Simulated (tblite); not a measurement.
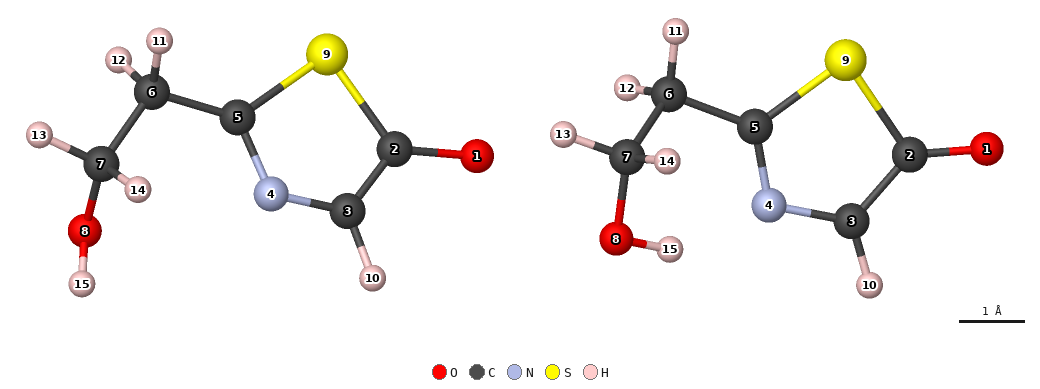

Two geometries of C5H6NO2S (charge −1), drawn at one scale. One is the start of a relaxation, the other its converged end. A ball-and-stick model, seen from a free direction.

Theory: GFN2-xTB geometry optimisation, gas phase (tblite 0.8.0). 

Q: Which of the two is the end point?

A: The right one is the relaxed one. After 110 geometry steps the energy has fallen by 2.039 eV. H15 moves most after the best rigid fit: 1.30 Å. By element the largest moves are H 1.30 Å, S 0.72 Å, O 0.65 Å, N 0.58 Å, C 0.41 Å. Among the contacts that change: O1–C2 1.401 → 1.226 Å, C5–S9 1.903 → 1.758 Å, C2–C3 1.330 → 1.382 Å, C2–S9 1.822 → 1.868 Å. Bond angles that change, for instance: N4–C5–S9 100.9° → 114.7°, C6–C5–S9 132.3° → 122.2°, C3–N4–C5 122.9° → 113.5°. Groups turn about C7–O8 by about 110°, C5–C6 by about 45°. The run took 0.81 s on 1 thread of Arm Neoverse V1, with other jobs on the host.
